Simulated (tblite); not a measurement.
# NbN2H5SO (SMILES [NH2][Nb]([NH2])([OH])=[S]): IPEA1-xTB

Aim: the energy change on altering one bond length of NbN2H5SO at IPEA1-xTB, from 2 runs. 

The results are computed with tblite 0.8.0.

6 further runs of the same task are left out: 6 set aside as unsound or not needed.

## 1. The structure to begin with

NbN2H5SO has 10 atoms, charge 0, and is taken as a singlet. As SMILES, `[NH2][Nb]([NH2])([OH])=[S]`. The coordinates come from a PBE0-D4/def2-TZVP relaxation. This is one conformer, not always the lowest.

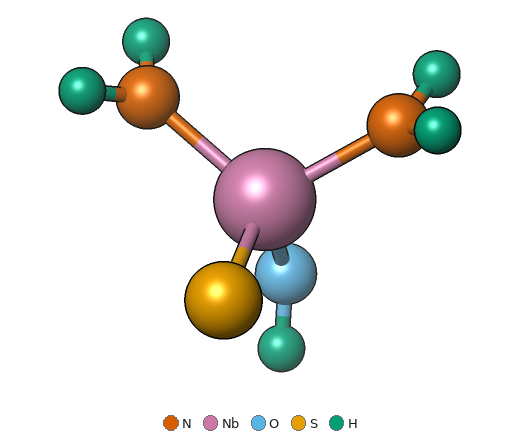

Viewed from a chosen angle; nitrogen orange, niobium pink, oxygen blue, sulfur amber, hydrogen teal.

## 2. Energy and forces at IPEA1-xTB

The input, xtb_job.py:

```python
# IPEA1-xTB energy and gradient
import json
import numpy as np
from tblite.interface import Calculator

symbols = ["N", "Nb", "N", "O", "S", "H", "H", "H", "H", "H"]
numbers = np.array([7, 41, 7, 8, 16, 1, 1, 1, 1, 1])
positions = np.array([
    [-1.533900, -0.032800, -0.891400],
    [0.093200, 0.381700, 0.130000],
    [0.740700, -1.199200, 1.101400],
    [1.437300, 0.885500, -1.109600],
    [-0.391900, 1.898400, 1.571600],
    [-2.446700, 0.358600, -0.714400],
    [-1.576400, -0.700900, -1.648400],
    [0.772900, -1.291300, 2.105500],
    [1.054300, -2.051400, 0.658000],
    [1.933600, 1.700000, -1.199800],
]) / 0.5291772  # angstrom to bohr

xtb = Calculator("IPEA1-xTB", numbers, positions, charge=0, uhf=0)
xtb.set("verbosity", 0)
xtb.set("accuracy", 0.1)
xtb.add("spin-polarization", 1.0)
res = xtb.singlepoint()

print(f"Energy: {res.get('energy') * 27.211386:.8f} eV")
eps = np.atleast_2d(res.get("orbital-energies")) * 27.211386
occ = np.atleast_2d(res.get("orbital-occupations"))
filled = occ.sum(axis=0) if eps.shape[0] == 1 else occ[0]
homo = np.nonzero(filled > 0.5)[0].max()
print(f"HOMO {eps[0, homo]:.4f} eV")
if homo + 1 < eps.shape[1]:
    print(f"LUMO {eps[0, homo + 1]:.4f} eV, gap {eps[0, homo + 1] - eps[0, homo]:.4f} eV")
mu = res.get("dipole") * 2.541746
print(f"Dipole moment: {np.linalg.norm(mu):.4f} D, components " + " ".join(f"{c:.4f}" for c in mu))
q = res.get("charges")
g = res.get("gradient")
print("atom     charge      dE/dx        dE/dy        dE/dz   (Eh/bohr)")
for i, s in enumerate(symbols):
    print(f"{s:<2}{i + 1:<3} {q[i]:9.4f} {g[i, 0]:12.7f} {g[i, 1]:12.7f} {g[i, 2]:12.7f}")
print(f"gradient norm {np.linalg.norm(g):.6f} Eh/bohr")
out = {k: np.asarray(res.get(k)).tolist() for k in ("energy", "gradient", "charges", "dipole", "orbital-energies", "orbital-occupations")}
out.update(symbols=symbols, positions=(positions * 0.529177210903).tolist())
json.dump(out, open("results.json", "w"))
```

Launch:

```bash
$ python xtb_job.py
```

Output:

```text
Energy: -566.45691203 eV
HOMO -10.9975 eV
LUMO -7.1072 eV, gap 3.8903 eV
Dipole moment: 5.3456 D, components 0.5390 -4.2979 -3.1326
atom     charge      dE/dx        dE/dy        dE/dz   (Eh/bohr)
N 1     -0.3907   -0.0319828   -0.0084417   -0.0213709
Nb2      0.6033   -0.0131565    0.0049420    0.0179714
N 3     -0.3907    0.0136875   -0.0318385    0.0186255
O 4     -0.3997    0.0268870   -0.0011993   -0.0314003
S 5     -0.3107   -0.0008096    0.0020330    0.0021116
H 6      0.1694    0.0178608    0.0001018    0.0064125
H 7      0.1641    0.0096769    0.0067711    0.0113595
H 8      0.1694   -0.0052211    0.0119272   -0.0138041
H 9      0.1641   -0.0062318    0.0149458   -0.0025795
H 10     0.2215   -0.0107104    0.0007585    0.0126742
gradient norm 0.082900 Eh/bohr
```

Wall time 0.44 s (1 thread of Intel Xeon at 2.50GHz (Skylake/Cascade Lake), shared host).

## 3. The distorted shape

The input, job.py:

```python
import json
import numpy as np
from ase import Atom, Atoms
from tblite.ase import TBLite
from ase.units import kJ, mol as mol_
from ase.units import Debye

atoms = Atoms([
    Atom("N", (-1.512651, 0.301233, -0.512920)),
    Atom("Nb", (0.114449, 0.715733, 0.508480)),
    Atom("N", (0.761949, -0.865167, 1.479880)),
    Atom("O", (1.458549, 1.219533, -0.731120)),
    Atom("S", (-0.370651, 2.232433, 1.950080)),
    Atom("H", (-2.425451, 0.692633, -0.335920)),
    Atom("H", (-1.576400, -0.700900, -1.648400)),
    Atom("H", (0.794149, -0.957267, 2.483980)),
    Atom("H", (1.075549, -1.717367, 1.036480)),
    Atom("H", (1.954849, 2.034033, -0.821320)),
])
start = atoms.get_positions()

atoms.calc = TBLite(method="IPEA1-xTB", accuracy=0.1, spin_polarization=1.0, verbosity=0)
print(f"E: {atoms.get_potential_energy() / (kJ / mol_):.6f} kJ/mol")
print(f"Dipole: {np.linalg.norm(atoms.get_dipole_moment()) / Debye:.4f} D")
for a, q in zip(atoms, atoms.get_charges()):
    print(f"{a.symbol}{a.index + 1} {q:+.4f}")
print("Forces (eV/angstrom):")
for a, F in zip(atoms, atoms.get_forces()):
    print(f"{a.symbol:<2} {F[0]:11.6f} {F[1]:11.6f} {F[2]:11.6f}")
json.dump(dict(energy=atoms.get_potential_energy(), forces=atoms.get_forces().tolist(), dipole=atoms.get_dipole_moment().tolist(), charges=atoms.get_charges().tolist(),
               symbols=atoms.get_chemical_symbols(), start=start.tolist(), final=atoms.positions.tolist()), open("results.json", "w"))
```

Launch:

```bash
$ python job.py
```

Output:

```text
E: -54398.888202 kJ/mol
Dipole: 4.8528 D
N1 -0.3637
Nb2 +0.5916
N3 -0.3892
O4 -0.3991
S5 -0.3058
H6 +0.1729
H7 +0.1383
H8 +0.1697
H9 +0.1634
H10 +0.2219
Forces (eV/angstrom):
N     1.508322   -3.695268   -3.592320
Nb    0.560094   -0.624610   -1.360968
N    -0.687148    1.663403   -0.913611
O    -1.353035    0.100826    1.655044
S    -0.011322   -0.098991   -0.117013
H    -1.033265   -0.327021   -0.718388
H    -0.125920    4.390222    4.857729
H     0.268705   -0.611720    0.703778
H     0.320382   -0.757947    0.132428
H     0.553188   -0.038893   -0.646678
```

It took 1.1 s on 1 thread of Intel Xeon at 2.50GHz (Skylake/Cascade Lake), shared host.

## 4. Summary of results

Level: IPEA1-xTB.

```
                                                         quantity         value
                                        first shape: total energy  -20.81691 Eh
                                       first shape: dipole moment        5.35 D
                                         first shape: HOMO energy     -11.00 eV
                                         first shape: LUMO energy      -7.11 eV
                                       first shape: HOMO–LUMO gap       3.89 eV
                            first shape: largest force on an atom    2.127 eV/Å
                                    distorted shape: total energy  -20.71944 Eh
                                   distorted shape: dipole moment        4.85 D
                        distorted shape: largest force on an atom    6.549 eV/Å
energy change with the N1–H7 bond stretched from 1.011 to 1.516 Å      2.652 eV
```

In words: With the N1–H7 bond stretched from 1.011 to 1.516 Å the energy rises by 2.65 eV (256 kJ/mol). The first shape isn't relaxed at this level, so the change isn't measured from a minimum. The largest force (first shape) is 2.13 eV/Å: the shape isn't a stationary point for this species at this level.
